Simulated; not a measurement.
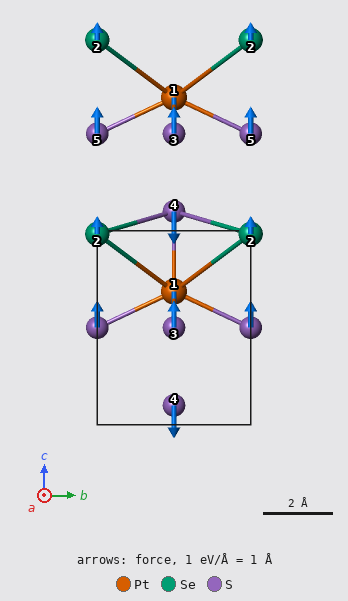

Starting geometry of solid PtSeS₃ (a generated structure, set up in P4mm) (coarse preliminary run) with the computed forces as blue arrows. Style: ball-and-stick. Shown: the cell of the calculation, repeated 1 × 1 × 2 with one cell outlined, along the a axis.

Theory: DFT PBE, scalar-relativistic, plane waves, PAW. Set-up: plane-wave cutoff 420 eV; k-point mesh 4 × 4 × 4; occupations gaussian; smearing width 0.1 eV; no spin polarisation; cell and atoms relaxed; force threshold 0.04 eV/Å; at most 70 steps.

Is this structure relaxed? If not, where do the atoms go?

Answer. It isn't relaxed: the largest force vector, on Pt1, is 1.14 eV/Å. The final displacements follow the starting forces only in part (cosine between the two patterns 0.68). Over 10 accepted moves (13 points after the start) the energy falls by 350 meV per atom. The largest force component goes from 1.1 to 0.039 eV/Å. The pressure goes from −7.28 to 0.17 GPa. The line search rejected the trial step at point 6 of the run, counted from 0. At 2 points the geometry stayed and the basis and grid were re-selected for the new cell (energy shift of 8.1 meV per atom at most each time). The atom that moves furthest relative to the cell is S4 (0.65 Å along −c). Largest moves by element: S 0.65 Å, Se 0.32 Å, Pt 0.03 Å. The drawn cell changes as follows: a = b 4.452 → 3.893 Å (−12.6 %), c 5.629 → 7.458 Å (+32.5 %); the volume changes by +1.3 %. Some distances before and after: Se2–S4 3.216 → 2.755 Å, S3–S5 3.148 → 2.753 Å, Pt1–Se2 3.564 → 3.716 Å, Pt1–S3 2.461 → 2.325 Å. Bond angles that change, for instance: S3–Pt1–S3 129.5° → 113.7°, Pt1–S5–Pt1 129.5° → 113.7°, S3–Pt1–S4 115.2° → 123.2°. The space group stays P4mm (No. 99). Cost: 93 s on 1 thread of Arm Neoverse V1 (shared host), peak memory 0.37 GiB.
